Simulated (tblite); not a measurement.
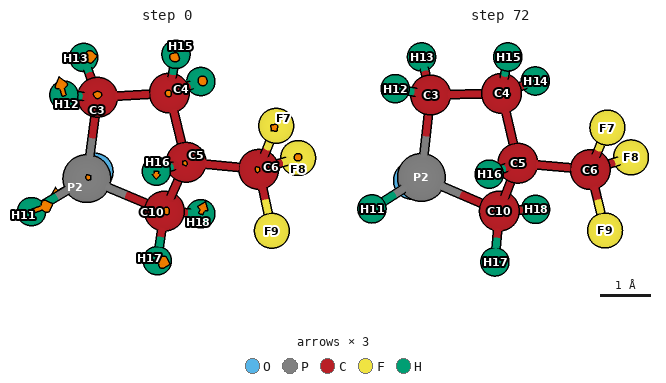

The structure of C5H8F3OP before (left) and after (right) a relaxation, at one scale. The orange arrows give the displacements, 3 times their true length.

The picture is a ball-and-stick view, seen at a tilt.

All numbers below come from tblite, GFN2-xTB geometry optimisation, gas phase. 

Question: Describe what moved and what it gained.

Answer: The energy falls by 0.268 eV in 72 geometry steps. The largest move after the best rigid fit is that of the O atom, 0.36 Å. Largest moves by element: O 0.36 Å, H 0.23 Å, C 0.07 Å, F 0.06 Å, P 0.04 Å. Among the contacts that change: O–P 1.493 → 1.461 Å, H–P 1.418 → 1.395 Å, C–F 1.356 → 1.342 Å, C–C 1.536 → 1.526 Å. Among the angles between lasting bonds that change: O–P–C 108.6° → 116.8°, O–P–C 109.5° → 117.7°, O–P–H 120.9° → 114.2°. Cost: 0.33 s on 1 thread of AMD EPYC 9R45 96-Core Processor, with other jobs on the host.
